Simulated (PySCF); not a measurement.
# Excited-state calculation, with input and output: CH₆BrClSi₂

The run: excited-state calculation of CH₆BrClSi₂. Method and program: TDA PBE0/def2-SVPD, vertical, gas phase, core orbitals frozen in the response (PySCF 2.14.0).

The geometry comes from this level: GFN2-xTB. It belongs to a series of runs on one base structure; here: PBE0/def2-SVPD; 1 states, TDA; level_shift 0.1.

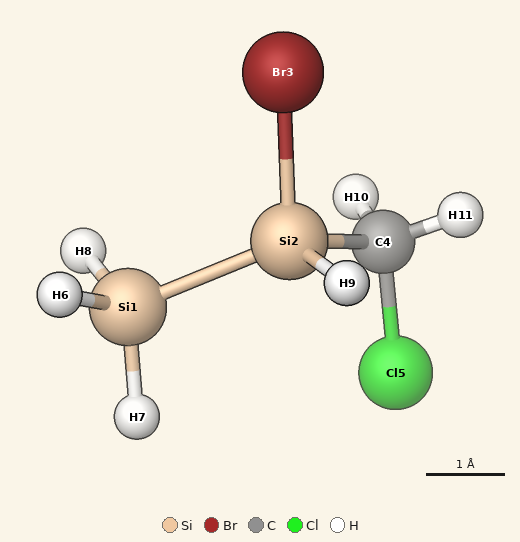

*The input geometry (ball-and-stick view, seen at a tilt; atoms are numbered from 1 in the order of the input).*

Bond lengths as drawn: Br–Si 2.25 Å, C–Cl 1.79 Å, C–H 1.09 Å, C–Si 1.91 Å, H–Si 1.46 Å and Si–Si 2.32 Å.

Summary

```tsv
quantity	value
outcome	converged
total energy	−3653.704214 hartree
HOMO	−8.08 eV
LUMO	−0.89 eV
dipole moment	0.59 D
mean polarisability	105.19 a.u.
lowest singlet excitation	5.95 eV
hardware	1 CPU thread, shared host
wall time	23 s
peak memory	0.71 GiB
```

Notes

Settings chosen away from the usual ones: PBE0/def2-SVPD; 1 states, TDA; level_shift 0.1. Spin–orbit coupling is left out, which matters for the heavy atoms.

Input file
```
{"job": {"kind": "uv", "xc": "PBE0", "basis": "def2-SVPD", "nstates": 1, "ntriplets": 2, "tda": true, "scf": {"level_shift": 0.1}}, "charge": 0, "multiplicity": 1}
Si    -1.808192    -0.497611    -0.100942
Si     0.094681     0.785016     0.248272
Br     0.266947     2.475316    -1.220879
C      1.711101    -0.187810    -0.061657
Cl     1.718183    -1.598048     1.040719
H     -2.982964     0.362406     0.045935
H     -1.866903    -1.575747     0.883109
H     -1.810520    -1.061013    -1.453016
H      0.282229     1.488691     1.517632
H      1.790000    -0.575563    -1.076264
H      2.610862     0.387035     0.151127
```

The first line tells a small driver script what to run in PySCF; the rest is the geometry in Å.

Launch command:
```bash
OMP_NUM_THREADS=1 python <driver script> task.json out
```

What the program printed
```
final grid: 92112 points
cycle   1  E = -3653.6723209021  dE = -9.072e-01  |g| = 3.019e-01  |ddm| = 3.907e+00
cycle   2  E = -3653.6833097900  dE = -1.099e-02  |g| = 2.598e-01  |ddm| = 1.085e+00
cycle   3  E = -3653.7037961170  dE = -2.049e-02  |g| = 3.921e-02  |ddm| = 4.268e-01
cycle   4  E = -3653.7041697874  dE = -3.737e-04  |g| = 1.243e-02  |ddm| = 8.549e-02
cycle   5  E = -3653.7042098042  dE = -4.002e-05  |g| = 4.131e-03  |ddm| = 2.803e-02
cycle   6  E = -3653.7042142120  dE = -4.408e-06  |g| = 6.580e-04  |ddm| = 7.453e-03
cycle   7  E = -3653.7042143888  dE = -1.768e-07  |g| = 1.925e-04  |ddm| = 2.089e-03
cycle   8  E = -3653.7042144031  dE = -1.430e-08  |g| = 6.320e-05  |ddm| = 5.337e-04
cycle   9  E = -3653.7042144045  dE = -1.427e-09  |g| = 1.405e-05  |ddm| = 1.530e-04
cycle  10  E = -3653.7042144046  dE = -1.100e-10  |g| = 3.907e-06  |ddm| = 4.815e-05
level shift removed, Fock matrix diagonalised once more
converged SCF energy = -3653.7042144046

Static polarisability (au): isotropic 105.192, principal 85.013 106.879 123.684

Singlet excitations
state   eV       nm        f      main configurations
  1   5.9477    208.5   0.02198   H->L 0.97

Triplet excitations (Tamm-Dancoff, eV): 5.4278 5.6736
```

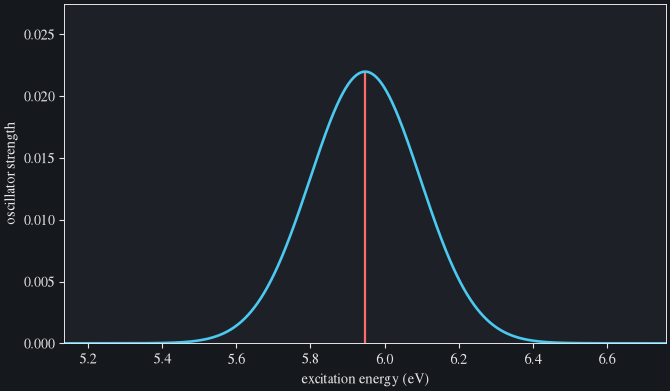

*Computed excitations as sticks (degenerate states added up, dark ones marked on the axis), with a Gaussian envelope of 0.35 eV full width at half maximum, scaled to the tallest.*

Of the 1 states the lowest lies at 5.95 eV (f = 0.022); the strongest line is at 5.95 eV, or 208 nm (f = 0.022).

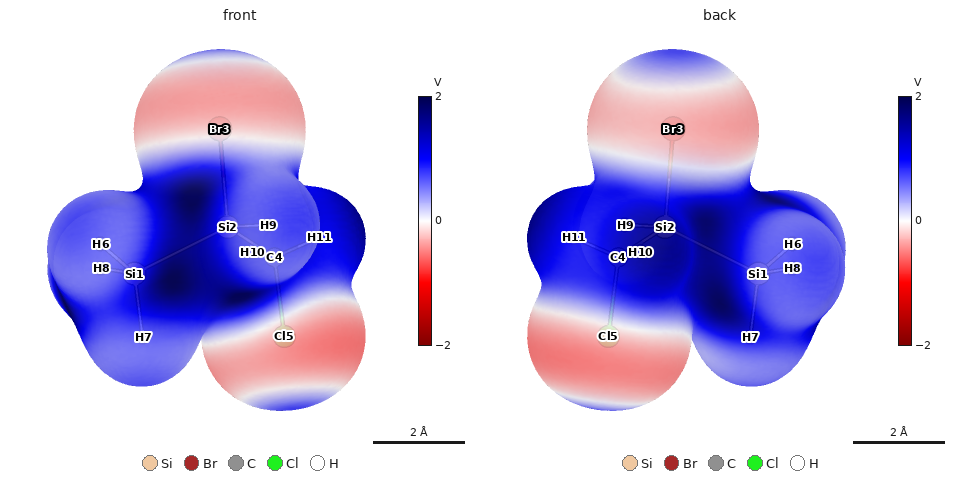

*The electrostatic potential painted on the density surface at 0.004 e/bohr³, seen at a tilt and from behind; the colour scale runs from red (negative) to blue (positive).*

A positive charge is drawn to the negative regions and a negative charge to the positive ones. Its dipole moment is 0.59 D.

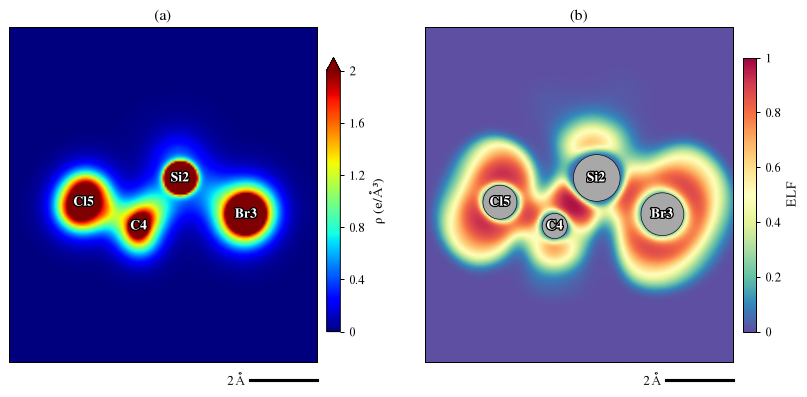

*(a) electron density; (b) ELF on the plane of atoms Si2, C4 and Cl5. Grey discs, where drawn, cover atomic cores.*

Atoms in the plane: Si, Br, C and Cl.

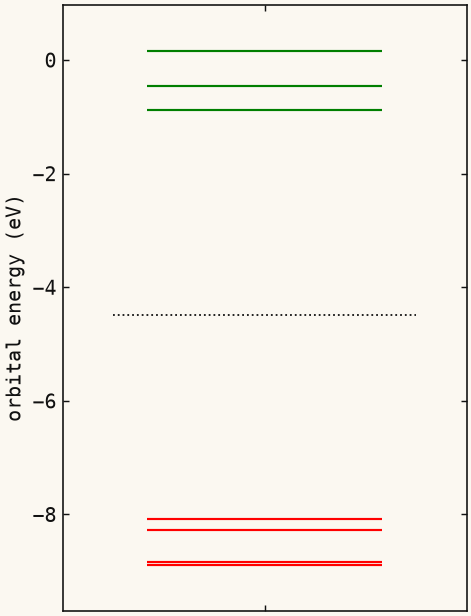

*Orbital energies near the frontier; the dotted line parts filled from empty levels, and levels within 0.02 eV of each other stand side by side.*

Highest filled −8.08 eV, lowest empty −0.89 eV, 7.19 eV apart.

Hardware used: one thread of Arm Neoverse V1. The machine was shared with other jobs.
